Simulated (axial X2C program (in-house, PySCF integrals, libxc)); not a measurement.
## Relativistic diatomic calculation, with input and output: IZr⁻

- system: IZr⁻, single determinant with M_S = 1 and |Λ| = 0.
- method: HF, spin-free X2C-1e, I dyall-acv3z, Zr dyall-acv3z (cores contracted) (axial X2C program (in-house, PySCF integrals, libxc))

**Summary**

| quantity | value |
| --- | --- |
| outcome | converged |
| largest ⟨S²⟩ along the curve | 2.79 |
| hardware | 1 thread of Arm Neoverse N1, 24 GiB of memory available, shared host |
| wall time | 9.5 s |

**Remarks**

Hartree–Fock lacks correlation, so it usually binds too weakly. ⟨S²⟩ reaches 2.79 where a pure state of this multiplicity has 2.00, so the determinant is spin-contaminated. To bear in mind: 5 of the 10 points asked for were kept.

**Input file**
```
{"zs": [53, 40], "q": -1, "bas": ["dyall-acv3z", "dyall-acv3z"], "levels": ["PBE0", "HF", "PW91"], "cc": true, "r0": 2.87, "thr": -1.0, "nmax": 90, "npts": 10, "nst": 2, "ntry": 6}
```

The line is the task of a batch: nuclear charges, charge, bases, the levels to run, a first guess of the distance and further settings. This report covers HF without spin-orbit coupling. The log is that of the reference distance 2.801 Å.

Launched within a batch (the task file carries these settings):
```bash
python <driver script> task.json out
```

**Output**
```
spin-free X2C-1e  HF
basis functions 310  fitting functions 1448  grid points 5805
iter        total energy     max residual
   1     -10709.065367334     2.59e-01
   2     -10709.100474644     6.86e-03
   3     -10709.102655923     2.33e-03
   4     -10709.103231841     1.43e-03
   5     -10709.103527107     8.32e-04
   6     -10709.103702941     4.64e-04
   7     -10709.103779779     3.20e-04
   8     -10709.103813106     2.37e-04
   9     -10709.103827107     1.18e-04
  10     -10709.103830182     5.02e-05
  11     -10709.103830895     1.87e-05
  12     -10709.103831000     3.70e-06
  13     -10709.103831004     2.09e-06
  14     -10709.103831005     7.50e-07
converged
one-electron -15536.43196632  Coulomb 4720.46036377  exact exchange -293.65193112  xc functional 0.00000000  nuclear repulsion 400.51970266
correlated 12  virtual 406  natural virtual 90  E(MP2) -0.205056879  MP2 remainder -0.013787694
iter   CCSD correlation   residual
   1     -0.208445806   1.47e-01
   2     -0.217480558   7.92e-02
   3     -0.219486536   4.29e-02
   4     -0.220232408   2.34e-02
   5     -0.220522780   1.10e-02
   6     -0.220614553   5.91e-03
   7     -0.220651536   3.27e-03
   8     -0.220654144   1.99e-03
   9     -0.220656935   1.26e-03
  10     -0.220666161   6.88e-04
  11     -0.220669393   4.02e-04
  12     -0.220670417   2.07e-04
  13     -0.220670701   1.12e-04
  14     -0.220671763   5.85e-05
  15     -0.220672703   3.46e-05
  16     -0.220673395   2.16e-05
  17     -0.220673691   1.30e-05
  18     -0.220673817   8.37e-06
  19     -0.220673897   5.83e-06
  20     -0.220673942   3.72e-06
  21     -0.220673951   2.54e-06
(T) -0.010637942127855932  T1 0.0514  D1 0.1511  max T2 0.114
```

**The points of the curve**

```tsv
R (Å)	E (hartree)	dipole (D; origin at the first atom, positive when the second is positive)	highest filled (eV)	lowest empty (eV)
2.633	−10709.093107	−13.95	−0.86	1.95
2.717	−10709.099819	−13.63	−0.95	1.95
2.801	−10709.103831	−13.32	−1.03	1.95
2.899	−10709.106004	−12.96	−1.13	1.95
2.997	−10709.106244	−12.60	−1.23	1.95
```

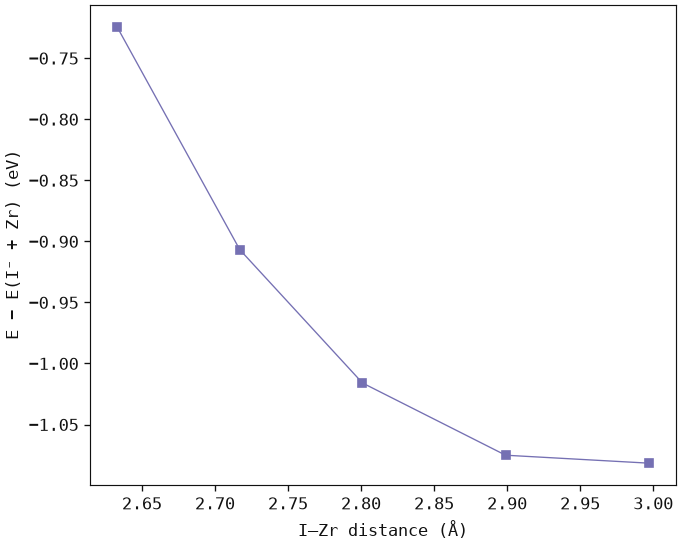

Fig. 1: Energy at 5 bond lengths, for one set of occupations held fixed; the line joins the points. The lowest point is at 3.00 Å, the end of the range, so no minimum is bracketed. The lowest point lies 1.08 eV below I⁻ + Zr.

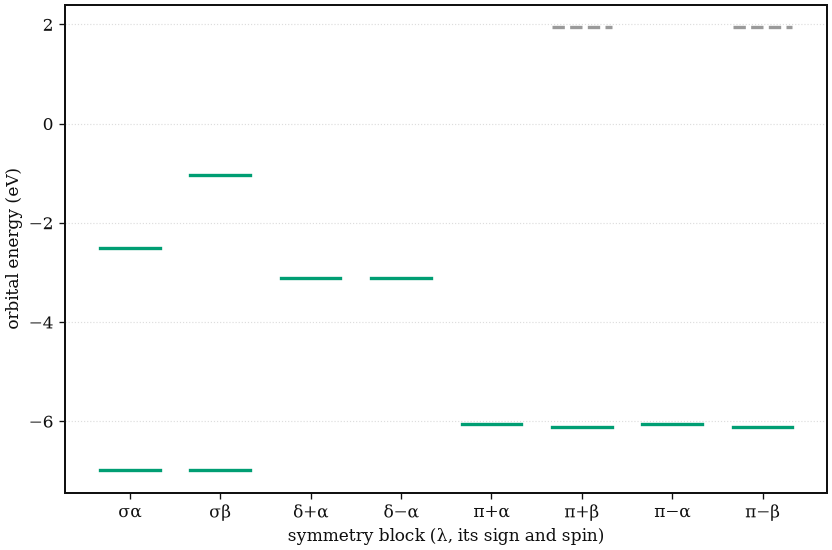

Fig. 2: Orbital energies near the frontier at 2.80 Å, filled (solid) and empty (dashed); a label such as π−α means λ = −1 and α spin. The highest filled orbital (σβ; 50 % Zr s, 40 % Zr p) lies at −1.03 eV, the lowest empty one (π+β; 100 % Zr p) at 1.95 eV.
